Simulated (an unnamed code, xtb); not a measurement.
**Ligand exchange: C3H7N + B(CH3)2(SiH3) → C3H8Si + B(CH3)2(NH2)**

Species: C3H7N (allylamine) `C=CCN`, singlet; B(CH3)2(SiH3), singlet; C3H8Si (prop-2-enylsilane) `C=CC[SiH3]`, singlet; B(CH3)2(NH2), singlet. The partners trade NH2 for SiH3: C–NH2 and B–SiH3 bonds give way to C–SiH3 and B–NH2.

Shapes, held fixed at every level: PBE0-D4/def2-TZVP. Flexible molecules stand in one conformer, not always the lowest. Programs: unnamed code, xtb 6.7.1. Electronic energies: no zero-point or thermal term.

| level | kind | ΔE (kJ/mol) | less CCSD(T)/CBS estimate |
| --- | --- | --- | --- |
| GFN0-xTB | semi-empirical | -285.8 | -59.9 |
| r2SCAN-D4/def2-TZVPP | meta-GGA | -225.2 | +0.7 |
| B3LYP-D4/def2-TZVPP | global hybrid | -224.3 | +1.6 |
| wB97X-V/def2-TZVPP | range-separated hybrid | -220.3 | +5.6 |
| B2PLYP/def2-TZVPP | double hybrid | -227.4 | -1.5 |
| MP2/def2-TZVPP | perturbation theory | -235.9 | -10.0 |
| CCSD(T)/def2-TZVPP | coupled cluster or CI | -225.4 | +0.5 |
| CCSD(T)/CBS estimate | coupled cluster or CI | -225.9 | 0.0 |

The highest level, CCSD(T)/CBS estimate, gives ΔE = -225.9 kJ/mol; the levels span -285.8 to -220.3. GFN0-xTB strays far from the other rows. The column of differences is taken from that level and isn't an error. No measured value is set beside it here. The CBS estimate extrapolates MP2 from def2-TZVPP and def2-QZVPP and adds CCSD(T) − MP2 in the triple-zeta set, cores frozen.

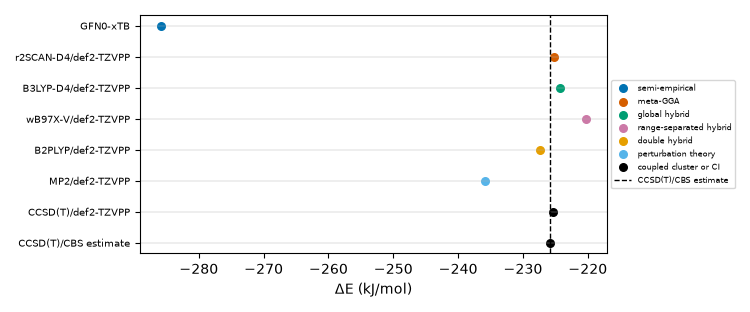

The values of the table, level by level.

Timing: PBE0-D4/def2-TZVP vibrational analysis in the unnamed code (3 runs, 11 to 13 atoms), 86 s to 3.2 min each on 2 to 4 threads. Each time covers all that its run computed. Some hosts were shared, so the times are rough. The unnamed code was a development build.
